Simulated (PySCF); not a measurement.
## Run report: CH9GeN3, NMR shielding calculation

The run: NMR shielding calculation of CH9GeN3, SMILES C[NH][GeH]([NH2])[NH2]. Method and program: GIAO KT3/pcSseg-1 NMR shielding, non-relativistic, gas phase (PySCF 2.14.0).

Some settings of this run were made unusual or wrong on purpose. The geometry comes from this level: GFN2-xTB. Figures and captions count atoms from 1; the log counts them from 0 in places.

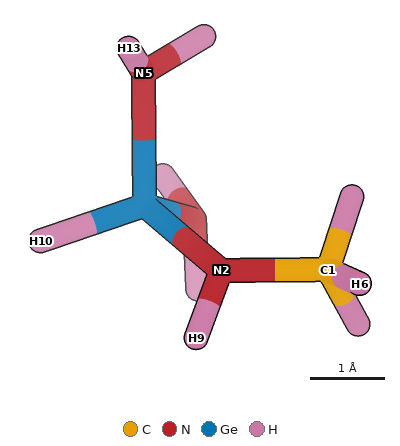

The input geometry (stick view, seen at a tilt; atoms are numbered from 1 in the order of the input). Sticks mark near contacts. Bond lengths as drawn: C–H 1.09 to 1.10 Å, C–N 1.45 Å, Ge–H 1.51 Å, Ge–N 1.81 to 1.83 Å and H–N 1.01 Å.

The input
```
{"job": {"kind": "nmr", "xc": "KT3", "basis": "pcSseg-1", "pop": false, "scf": {"guess": "1e", "max_cycle": 92}}, "charge": 0, "multiplicity": 1}
C     -1.878784    -0.218983    -0.175557
N     -1.066721    -0.180675     1.025459
Ge     0.734889     0.125741     0.964234
N      1.135897     1.418475    -0.260790
N      1.696669    -1.289888     0.373048
H     -2.780538    -0.810645     0.001075
H     -2.178881     0.774500    -0.527656
H     -1.302944    -0.694082    -0.968127
H     -1.560125     0.279099     1.776586
H      1.136455     0.351080     2.403592
H      0.751661     2.337323    -0.092911
H      2.120608     1.517806    -0.459995
H      1.504848    -2.171912     0.825007
H      1.686289    -1.438312    -0.626105
```

The first line tells a small driver script what to run in PySCF; the rest is the geometry in Å.

Launch command:
```bash
OMP_NUM_THREADS=1 python <driver script> task.json out
```

Log
```
final grid: 105576 points
cycle   1  E = -1904.1882098717  dE = -4.783e+01  |g| = 3.339e+01  |ddm| = 7.687e+01
cycle   2  E = -2065.0675148718  dE = -1.609e+02  |g| = 3.576e+01  |ddm| = 6.694e+01
cycle   3  E = -2249.0630875110  dE = -1.840e+02  |g| = 1.538e+01  |ddm| = 2.537e+01
cycle   4  E = -2150.5098833127  dE =  9.855e+01  |g| = 1.747e+01  |ddm| = 4.507e+01
cycle   5  E = -2253.6927331038  dE = -1.032e+02  |g| = 1.003e+01  |ddm| = 4.576e+01
cycle   6  E = -2261.4696913290  dE = -7.777e+00  |g| = 9.775e+00  |ddm| = 1.624e+01
cycle   7  E = -2276.3716050456  dE = -1.490e+01  |g| = 5.817e+00  |ddm| = 1.414e+01
cycle   8  E = -2264.4354963337  dE =  1.194e+01  |g| = 7.434e+00  |ddm| = 1.656e+01
cycle   9  E = -2294.7622438174  dE = -3.033e+01  |g| = 1.868e+00  |ddm| = 1.238e+01
cycle  10  E = -2289.6037026427  dE =  5.159e+00  |g| = 3.234e+00  |ddm| = 1.583e+01
cycle  11  E = -2295.5406466990  dE = -5.937e+00  |g| = 6.199e-01  |ddm| = 1.575e+01
cycle  12  E = -2295.5671328614  dE = -2.649e-02  |g| = 5.320e-01  |ddm| = 7.508e-01
cycle  13  E = -2295.6189908906  dE = -5.186e-02  |g| = 2.636e-01  |ddm| = 4.947e-01
cycle  14  E = -2295.6350579437  dE = -1.607e-02  |g| = 1.281e-01  |ddm| = 2.395e-01
cycle  15  E = -2295.6386240073  dE = -3.566e-03  |g| = 7.374e-02  |ddm| = 1.843e-01
cycle  16  E = -2295.6398002198  dE = -1.176e-03  |g| = 1.527e-02  |ddm| = 7.622e-02
cycle  17  E = -2295.6398515252  dE = -5.131e-05  |g| = 3.580e-03  |ddm| = 1.654e-02
cycle  18  E = -2295.6398546915  dE = -3.166e-06  |g| = 8.932e-04  |ddm| = 4.327e-03
cycle  19  E = -2295.6398549056  dE = -2.141e-07  |g| = 1.935e-04  |ddm| = 1.147e-03
cycle  20  E = -2295.6398549146  dE = -9.014e-09  |g| = 4.756e-05  |ddm| = 2.312e-04
cycle  21  E = -2295.6398549151  dE = -4.702e-10  |g| = 1.680e-05  |ddm| = 5.634e-05
converged SCF energy = -2295.6398549151

GIAO shielding tensors (ppm)
atom      isotropic    diamagn.    paramagn.     s11        s22        s33       span
  0 C      151.603     244.574     -92.971    125.582    147.015    182.210     56.628
  1 N      221.768     323.937    -102.169    195.182    222.111    248.010     52.828
  2 Ge    1315.103    2760.569   -1445.466   1206.094   1350.557   1388.658    182.564
  3 N      251.525     317.821     -66.295    210.399    266.841    277.336     66.937
  4 N      248.830     320.718     -71.888    209.478    254.751    282.260     72.781
  5 H       28.918      28.468       0.450     23.724     26.639     36.393     12.670
  6 H       28.705      30.270      -1.565     22.982     26.940     36.193     13.211
  7 H       28.873      31.781      -2.909     24.575     27.555     34.489      9.914
  8 H       31.472      33.330      -1.858     22.947     29.956     41.513     18.566
  9 H       26.590      29.046      -2.456     20.119     20.804     38.847     18.728
 10 H       32.117      32.107       0.010     24.445     27.717     44.189     19.744
 11 H       31.737      31.145       0.592     23.416     28.278     43.518     20.103
 12 H       32.056      32.031       0.025     24.452     26.944     44.772     20.320
 13 H       31.270      33.829      -2.560     24.267     27.660     41.882     17.616
```

What the run reported

- outcome: converged
- total energy: −2295.639855 hartree
- HOMO: −5.12 eV
- LUMO: 0.00 eV
- dipole moment: 0.96 D
- isotropic shielding, C: 151.6 ppm
- isotropic shielding, N: 221.8 to 251.5 ppm
- isotropic shielding, Ge: 1315.1 ppm
- isotropic shielding, H: 26.6 to 32.1 ppm
- hardware: 1 CPU thread, shared host
- wall time: 44 s
- peak memory: 0.77 GiB

Some settings of this run were drawn to be unusual or wrong. It converged; results that depend on the unusual settings are not reference values. Spin–orbit coupling is left out, which matters for the heavy atoms.

Hardware: one thread of Intel Xeon Platinum 8259CL. The machine was shared with other jobs.
